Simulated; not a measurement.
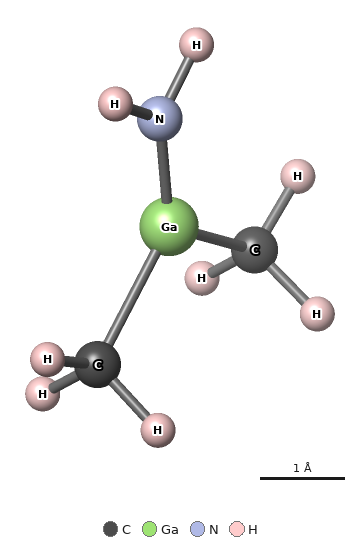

The input geometry (ball-and-stick view, seen at a tilt). Sticks mark near contacts. Bond lengths as drawn: C–Ga 1.93 Å, C–H 1.08 Å, Ga–N 1.49 Å and H–N 1.02 Å.

## Geometry relaxation of C₂H₈GaN (charge +1)

The run: geometry relaxation of C₂H₈GaN, charge +1, multiplicity 2. Method and program: HF/STO-3G, UHF.

The geometry was optimised with HF/STO-3G.

**Log**
```
The last accepted step is kept in runs//last_step.txt (removed where the run ends without a failure and the disk answers)
Functional definition: HF
  name "HF"
  exchange = exact_x
  correlation = 0
533 factors; integrals over basis functions are off by at most 1.9e-5 eV
mean field evaluation 1: about -55343.6582 eV, gradient 2.8e1 eV
mean field evaluation 2: about -55343.7478 eV, gradient 2.8e1 eV
mean field evaluation 4: about -55348.2713 eV, gradient 4.4e0 eV
mean field evaluation 8: about -55349.0433 eV, gradient 1.6e-1 eV
mean field evaluation 16: about -55349.0434 eV, gradient 2.0e-5 eV
mean field evaluation 32: about -55349.0426 eV, gradient 2.4e-3 eV
mean field evaluation 64: about -55349.0426 eV, gradient 1.2e-3 eV
mean field evaluation 96: about -55348.6556 eV, gradient 3.7e0 eV
mean field evaluation 128: about -55348.8813 eV, gradient 4.0e-2 eV
mean field evaluation 160: about -55349.0423 eV, gradient 3.1e-1 eV
mean field evaluation 192: about -55349.0426 eV, gradient 1.7e-3 eV
mean field evaluation 224: about -55348.5873 eV, gradient 4.6e0 eV
mean field evaluation 256: about -55348.9499 eV, gradient 2.7e-2 eV
mean field -55349.04368278 eV, -2034.0398384129 hartree, gradient 2.8e-6 eV, S^2 0.752429; 5 other end points of the search recorded, 0 dependent functions left out
the calculation of the forces begins
reference -55349.04368278 eV, -2034.0398384129 hartree; 29, 28 occupied and 12, 13 virtual orbitals, 533 factors
relax step   1: F+E_penalty+E_count = -55349.04368278 eV  Δ(F+E_penalty+E_count) = +0.000e0 eV  max|allowed force component| = 6.742e0 eV/Å  Δτ_max = 0.0000 Å  (564 SCF iters, accepted)
these checks for a lower state are left out or cut short: starts, cluster_reference, orbital_swaps, neighbouring_geometries, increment
533 factors; integrals over basis functions are off by at most 1.9e-5 eV
mean field -55349.75837845 eV, -2034.0661029942 hartree, gradient 8.4e-6 eV, S^2 0.752001; 1 other end points of the search recorded, 0 dependent functions left out
the calculation of the forces begins
reference -55349.75837845 eV, -2034.0661029942 hartree; 29, 28 occupied and 12, 13 virtual orbitals, 533 factors
relax step   2: F+E_penalty+E_count = -55349.75837845 eV  Δ(F+E_penalty+E_count) = -7.147e-1 eV  max|allowed force component| = 3.002e0 eV/Å  Δτ_max = 0.1316 Å  (95 SCF iters, accepted)
these checks for a lower state are left out or cut short: starts, cluster_reference, orbital_swaps, neighbouring_geometries, increment
533 factors; integrals over basis functions are off by at most 1.9e-5 eV
mean field evaluation 288: about -55349.8986 eV, gradient 2.6e-1 eV
mean field -55349.98670019 eV, -2034.0744936634 hartree, gradient 1.6e-6 eV, S^2 0.751748; 0 other end points of the search recorded, 0 dependent functions left out
the calculation of the forces begins
reference -55349.98670019 eV, -2034.0744936634 hartree; 29, 28 occupied and 12, 13 virtual orbitals, 533 factors
relax step   3: F+E_penalty+E_count = -55349.98670019 eV  Δ(F+E_penalty+E_count) = -2.283e-1 eV  max|allowed force component| = 8.344e-1 eV/Å  Δτ_max = 0.1640 Å  (101 SCF iters, accepted)
these checks for a lower state are left out or cut short: starts, cluster_reference, orbital_swaps, neighbouring_geometries, increment
533 factors; integrals over basis functions are off by at most 1.9e-5 eV
mean field evaluation 320: about -55350.0217 eV, gradient 1.7e-5 eV
mean field -55350.02168751 eV, -2034.0757794238 hartree, gradient 2.4e-7 eV, S^2 0.751910; 0 other end points of the search recorded, 0 dependent functions left out
the calculation of the forces begins
reference -55350.02168751 eV, -2034.0757794238 hartree; 29, 28 occupied and 12, 13 virtual orbitals, 533 factors
relax step   4: F+E_penalty+E_count = -55350.02168751 eV  Δ(F+E_penalty+E_count) = -3.499e-2 eV  max|allowed force component| = 2.458e-1 eV/Å  Δτ_max = 0.0283 Å  (127 SCF iters, accepted)
these checks for a lower state are left out or cut short: starts, cluster_reference, orbital_swaps, neighbouring_geometries, increment
533 factors; integrals over basis functions are off by at most 1.9e-5 eV
mean field -55350.02495646 eV, -2034.0758995554 hartree, gradient 7.8e-8 eV, S^2 0.751913; 0 other end points of the search recorded, 0 dependent functions left out
the calculation of the forces begins
reference -55350.02495646 eV, -2034.0758995554 hartree; 29, 28 occupied and 12, 13 virtual orbitals, 533 factors
relax step   5: F+E_penalty+E_count = -55350.02495646 eV  Δ(F+E_penalty+E_count) = -3.269e-3 eV  max|allowed force component| = 7.047e-2 eV/Å  Δτ_max = 0.0106 Å  (120 SCF iters, accepted)
these checks for a lower state are left out or cut short: starts, cluster_reference, orbital_swaps, neighbouring_geometries, increment
533 factors; integrals over basis functions are off by at most 1.9e-5 eV
mean field evaluation 352: about -55350.0252 eV, gradient 2.7e-5 eV
mean field -55350.02519917 eV, -2034.0759084750 hartree, gradient 6.6e-6 eV, S^2 0.751923; 0 other end points of the search recorded, 0 dependent functions left out
the calculation of the forces begins
reference -55350.02519917 eV, -2034.0759084750 hartree; 29, 28 occupied and 12, 13 virtual orbitals, 533 factors
relax step   6: F+E_penalty+E_count = -55350.02519917 eV  Δ(F+E_penalty+E_count) = -2.427e-4 eV  max|allowed force component| = 7.611e-2 eV/Å  Δτ_max = 0.0081 Å  (71 SCF iters, accepted)
these checks for a lower state are left out or cut short: starts, cluster_reference, orbital_swaps, neighbouring_geometries, increment
533 factors; integrals over basis functions are off by at most 1.9e-5 eV
mean field -55350.02535667 eV, -2034.0759142630 hartree, gradient 7.1e-6 eV, S^2 0.751917; 0 other end points of the search recorded, 0 dependent functions left out
the calculation of the forces begins
reference -55350.02535667 eV, -2034.0759142630 hartree; 29, 28 occupied and 12, 13 virtual orbitals, 533 factors
relax step   7: F+E_penalty+E_count = -55350.02535667 eV  Δ(F+E_penalty+E_count) = -1.575e-4 eV  max|allowed force component| = 4.458e-3 eV/Å  Δτ_max = 0.0037 Å  (66 SCF iters, accepted)
533 factors; integrals over basis functions are off by at most 1.9e-5 eV
mean field evaluation 384: about -55350.0240 eV, gradient 1.3e-1 eV
mean field evaluation 416: about -55349.7089 eV, gradient 3.1e0 eV
mean field evaluation 448: about -55349.8812 eV, gradient 3.3e-1 eV
mean field evaluation 480: about -55348.4854 eV, gradient 4.3e0 eV
mean field evaluation 512: about -55349.9373 eV, gradient 2.8e-2 eV
```

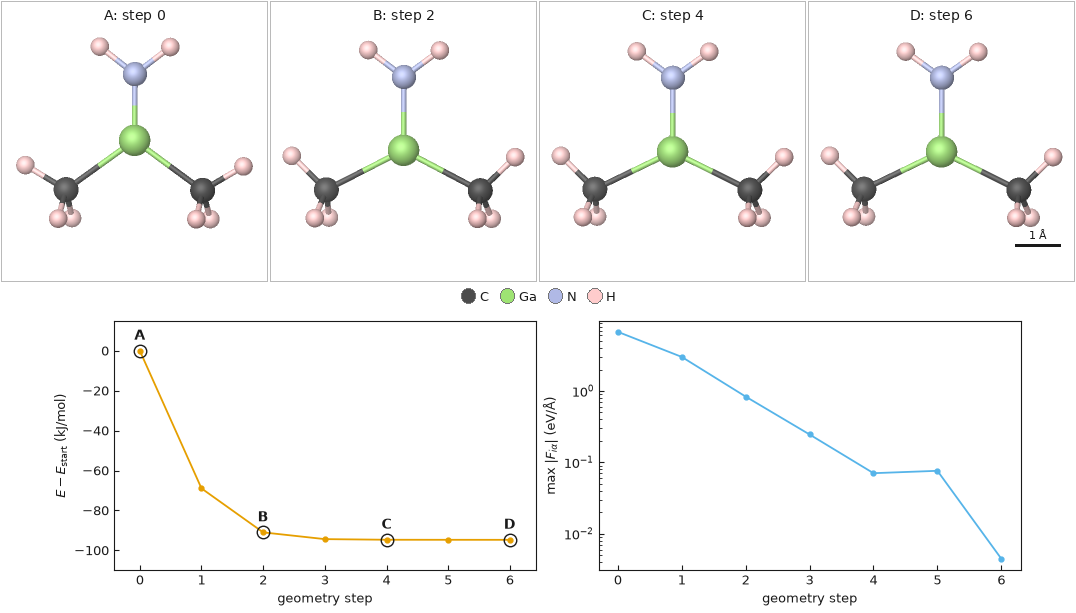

Frames of the relaxation (ball-and-stick view, seen at a tilt) above the curves, on which the letters mark them (the first geometry is step 0 here and step 1 in the log).

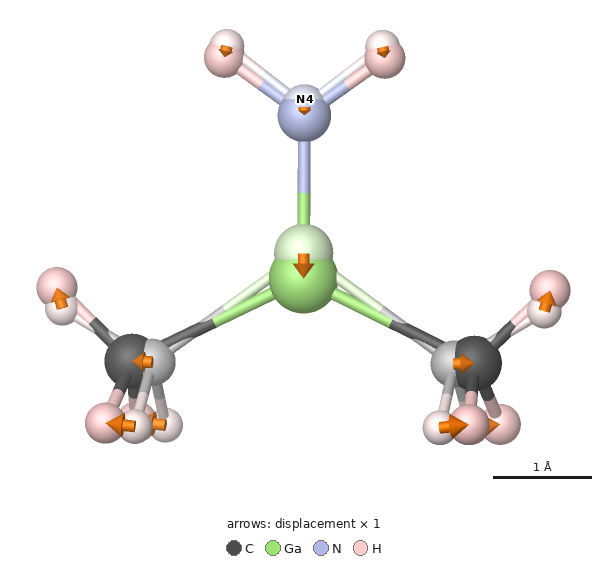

Start (faint) and end (solid) with the displacements as orange arrows, at true length (ball-and-stick view, seen at a tilt). The two geometries are laid on each other by the best rigid fit. After 6 geometry steps the energy has fallen by 94.7 kJ/mol. The largest force component goes from 6.7 to 0.0045 eV/Å. The largest moves after the best rigid fit, 0.30 Å, are those of H6, H7, H8 and H10. By element the largest moves are H 0.30 Å, Ga 0.26 Å, C 0.21 Å, N 0.08 Å. Among the contacts that change: Ga2–N4 1.494 → 1.668 Å, C1–Ga2 1.926 → 1.972 Å. Among the angles that change: C1–Ga2–C3 108.9° → 128.7°, C1–Ga2–N4 125.6° → 115.7°, H11–N4–H12 105.5° → 109.6°. (Atoms are counted from 1 in the order of the input.)

```
mean field -55350.02535667 eV, -2034.0759142630 hartree, gradient 6.7e-6 eV, S^2 0.751917; 4 other end points of the search recorded, 0 dependent functions left out
the calculation of the forces begins
reference -55350.02535667 eV, -2034.0759142630 hartree; 29, 28 occupied and 12, 13 virtual orbitals, 533 factors
Total energy: -55350.02535667 eV, -2034.0759142630 hartree
Atom 0 at    -0.532803     1.787943    -0.409242 Å, force     0.001285     0.004019     0.001451 eV/Å
Atom 1 at    -0.078780    -0.097841    -0.051963 Å, force     0.000628     0.000746     0.000716 eV/Å
Atom 2 at     1.432321    -0.827040     0.984770 Å, force     0.004258     0.001557     0.001010 eV/Å
Atom 3 at    -1.111479    -1.227768    -0.715686 Å, force    -0.004458    -0.003923    -0.001748 eV/Å
Atom 4 at    -1.426268     1.856408    -1.017679 Å, force    -0.000766    -0.000237    -0.000555 eV/Å
Atom 5 at    -0.702099     2.311193     0.524799 Å, force     0.000008    -0.001877     0.000035 eV/Å
Atom 6 at     0.285114     2.273413    -0.929040 Å, force     0.000030    -0.002058     0.000010 eV/Å
Atom 7 at     1.390983    -0.463319     2.004995 Å, force    -0.002001     0.000344    -0.001080 eV/Å
Atom 8 at     1.400148    -1.909633     0.995693 Å, force    -0.000345    -0.000925    -0.000013 eV/Å
Atom 9 at     2.370510    -0.507218     0.546137 Å, force    -0.001449     0.000047    -0.000743 eV/Å
Atom 10 at    -1.935947    -1.013229    -1.275461 Å, force     0.002898    -0.000021     0.000360 eV/Å
Atom 11 at    -1.014701    -2.238311    -0.623222 Å, force    -0.000089     0.002328     0.000557 eV/Å
Dipole moment:    -0.160164    -0.175171    -0.102836 e Å
```

**Trajectory as extended XYZ (Å, eV, eV/Å), 7 frames, from step=1 to step=7**
```
12
Properties=species:S:1:pos:R:3:forces:R:3 step=1 energy=-55349.04368
C    -0.4118    1.6381   -0.3237   -0.9311   1.1960  -0.6571
Ga   -0.2389   -0.2731   -0.1549    6.1509   6.7420   3.9512
C     1.3206   -0.6670    0.9051    0.8939  -1.2403   0.6345
N    -1.1637   -1.2849   -0.7491   -5.7525  -6.3083  -3.6957
H    -1.2635    1.9555   -0.9111   -0.0524  -0.0169  -0.0353
H    -0.5082    2.1115    0.6453   -0.0092  -0.2803   0.1840
H     0.4650    2.0735   -0.7864    0.1617  -0.2901  -0.0664
H     1.2517   -0.2191    1.8885   -0.3139   0.1238  -0.0314
H     1.4977   -1.7239    1.0564   -0.0184  -0.0609  -0.0104
H     2.2170   -0.2631    0.4516   -0.1433   0.1156  -0.2824
H    -1.9917   -1.1063   -1.3112   -0.0869   0.1363  -0.0622
H    -1.0972   -2.2966   -0.6763    0.1011  -0.1171   0.0713
12
Properties=species:S:1:pos:R:3:forces:R:3 step=2 energy=-55349.75838
C    -0.4929    1.7247   -0.3806    0.0413   0.2223   0.0210
Ga   -0.1619   -0.1885   -0.1055    2.3916   2.6137   1.5373
C     1.3837   -0.7731    0.9504    0.1866   0.0322   0.1249
N    -1.1343   -1.2531   -0.7302   -2.7454  -3.0021  -1.7642
H    -1.3596    1.9891   -0.9764    0.0096  -0.3384   0.0153
H    -0.5983    2.1797    0.5977    0.0217   0.1275  -0.0412
H     0.3885    2.1407   -0.8549   -0.0281   0.1320   0.0305
H     1.2917   -0.3258    1.9335    0.1334  -0.0183   0.0366
H     1.5157   -1.8427    1.0717   -0.2797   0.0439  -0.1891
H     2.2712   -0.3702    0.4761    0.0829  -0.0155   0.1095
H    -1.9631   -1.0700   -1.2930   -0.0021   0.2275  -0.0075
H    -1.0637   -2.2662   -0.6547    0.1882  -0.0247   0.1270
12
Properties=species:S:1:pos:R:3:forces:R:3 step=3 energy=-55349.98670
C    -0.5178    1.7891   -0.3992   -0.6173   0.0273  -0.4227
Ga   -0.0998   -0.1204   -0.0654    0.6137   0.6689   0.3940
C     1.4344   -0.8091    0.9856   -0.0372  -0.7507  -0.0005
N    -1.1224   -1.2401   -0.7226   -0.5301  -0.5772  -0.3409
H    -1.4267    1.8597   -1.0180    0.6987   0.1221   0.4706
H    -0.6774    2.3109    0.5430   -0.0464  -0.1657  -0.1664
H     0.3113    2.2731   -0.9130   -0.1799  -0.1645   0.0265
H     1.3924   -0.4328    2.0065   -0.0839  -0.1234  -0.1964
H     1.4018   -1.9105    0.9969    0.1715   0.8344   0.0904
H     2.3733   -0.4769    0.5457   -0.2138  -0.1163   0.0007
H    -1.9506   -1.0450   -1.2849    0.0431   0.2148   0.0227
H    -1.0416   -2.2534   -0.6407    0.1817   0.0302   0.1219
12
Properties=species:S:1:pos:R:3:forces:R:3 step=4 energy=-55350.02169
C    -0.5333    1.7911   -0.4095   -0.0892   0.0085  -0.0630
Ga   -0.0821   -0.1013   -0.0541    0.1054   0.1139   0.0679
C     1.4347   -0.8278    0.9863   -0.0014  -0.1103   0.0037
N    -1.1117   -1.2283   -0.7158   -0.2265  -0.2458  -0.1452
H    -1.4302    1.8670   -1.0204    0.1807  -0.0258   0.1233
H    -0.6980    2.3111    0.5288   -0.0049  -0.0256  -0.0599
H     0.2902    2.2732   -0.9268   -0.0596  -0.0237   0.0191
H     1.3907   -0.4578    2.0057    0.0029  -0.0376  -0.0556
H     1.4081   -1.9153    1.0012   -0.0032   0.2215  -0.0088
H     2.3714   -0.5019    0.5453   -0.0507  -0.0347   0.0247
H    -1.9382   -1.0248   -1.2777    0.0363   0.1284   0.0213
H    -1.0245   -2.2406   -0.6289    0.1101   0.0311   0.0725
12
Properties=species:S:1:pos:R:3:forces:R:3 step=5 energy=-55350.02496
C    -0.5325    1.7893   -0.4091    0.0266  -0.0266   0.0201
Ga   -0.0788   -0.0977   -0.0519   -0.0024  -0.0030  -0.0013
C     1.4334   -0.8269    0.9855   -0.0187   0.0358  -0.0148
N    -1.1114   -1.2276   -0.7154   -0.0641  -0.0705  -0.0431
H    -1.4255    1.8581   -1.0170   -0.0272   0.0006  -0.0184
H    -0.7017    2.3114    0.5256    0.0044   0.0065  -0.0012
H     0.2858    2.2735   -0.9292    0.0012   0.0059   0.0043
H     1.3909   -0.4627    2.0055    0.0070   0.0028   0.0010
H     1.4015   -1.9088    0.9967   -0.0023  -0.0330  -0.0006
H     2.3709   -0.5067    0.5458    0.0039   0.0026   0.0065
H    -1.9368   -1.0182   -1.2761    0.0189   0.0628   0.0105
H    -1.0187   -2.2391   -0.6261    0.0529   0.0162   0.0370
12
Properties=species:S:1:pos:R:3:forces:R:3 step=6 energy=-55350.02520
C    -0.5341    1.7884   -0.4100   -0.0030   0.0038  -0.0031
Ga   -0.0783   -0.0972   -0.0514    0.0220   0.0237   0.0129
C     1.4326   -0.8286    0.9849    0.0023  -0.0046   0.0036
N    -1.1104   -1.2265   -0.7149    0.0467   0.0504   0.0311
H    -1.4278    1.8552   -1.0187    0.0054  -0.0028   0.0040
H    -0.7043    2.3126    0.5234    0.0012  -0.0043   0.0016
H     0.2830    2.2746   -0.9304    0.0017  -0.0038   0.0008
H     1.3919   -0.4660    2.0055   -0.0031   0.0020  -0.0019
H     1.3990   -1.9113    0.9949   -0.0016   0.0069  -0.0015
H     2.3714   -0.5099    0.5467   -0.0033   0.0023  -0.0030
H    -1.9330   -1.0112   -1.2745   -0.0642   0.0024  -0.0430
H    -1.0131   -2.2355   -0.6214   -0.0041  -0.0761  -0.0015
12
Properties=species:S:1:pos:R:3:forces:R:3 step=7 energy=-55350.02536
C    -0.5328    1.7879   -0.4092    0.0013   0.0040   0.0015
Ga   -0.0788   -0.0978   -0.0520    0.0006   0.0007   0.0007
C     1.4323   -0.8270    0.9848    0.0043   0.0016   0.0010
N    -1.1115   -1.2278   -0.7157   -0.0045  -0.0039  -0.0017
H    -1.4263    1.8564   -1.0177   -0.0008  -0.0002  -0.0006
H    -0.7021    2.3112    0.5248    0.0000  -0.0019   0.0000
H     0.2851    2.2734   -0.9290    0.0000  -0.0021   0.0000
H     1.3910   -0.4633    2.0050   -0.0020   0.0003  -0.0011
H     1.4001   -1.9096    0.9957   -0.0003  -0.0009   0.0000
H     2.3705   -0.5072    0.5461   -0.0014   0.0000  -0.0007
H    -1.9359   -1.0132   -1.2755    0.0029   0.0000   0.0004
H    -1.0147   -2.2383   -0.6232   -0.0001   0.0023   0.0006
```

This output came from the following input.

**Input**
```yaml
crystal:
  periodic: [false, false, false]
  atoms:
    - {symbol: C, position_ang: [-0.411753, 1.638100, -0.323739]}
    - {symbol: Ga, position_ang: [-0.238929, -0.273064, -0.154944]}
    - {symbol: C, position_ang: [1.320567, -0.667049, 0.905109]}
    - {symbol: "N", position_ang: [-1.163717, -1.284896, -0.749126]}
    - {symbol: H, position_ang: [-1.263479, 1.955459, -0.911053]}
    - {symbol: H, position_ang: [-0.508232, 2.111549, 0.645299]}
    - {symbol: H, position_ang: [0.465041, 2.073527, -0.786446]}
    - {symbol: H, position_ang: [1.251677, -0.219149, 1.888527]}
    - {symbol: H, position_ang: [1.497651, -1.723864, 1.056353]}
    - {symbol: H, position_ang: [2.217028, -0.263102, 0.451598]}
    - {symbol: H, position_ang: [-1.991669, -1.106271, -1.311223]}
    - {symbol: H, position_ang: [-1.097185, -2.296641, -0.676254]}
basis:
  gaussian: {orbitals: STO-3G}
hamiltonian: {xc: hf}
relax: {}
total_charge: 1
magnetization: {spin_polarized: true, initial_magnetization: 1}
```

Command:
```bash
dft run input.yaml --threads 1 --pin off --max-ram 3480MiB --events-out events.jsonl --progress --plain --runs-dir runs
```

**Summary**

```csv
quantity,value
outcome,converged
total energy,−2034.075914 hartree
basis functions,41
largest force,0.006 eV/Å
⟨S²⟩,0.752
SCF solution under orbital rotations,stable
hardware,"1 thread of Intel Xeon (Granite Rapids), 16 GiB of memory available, shared host"
wall time,12 s
peak memory,0.13 GiB
```
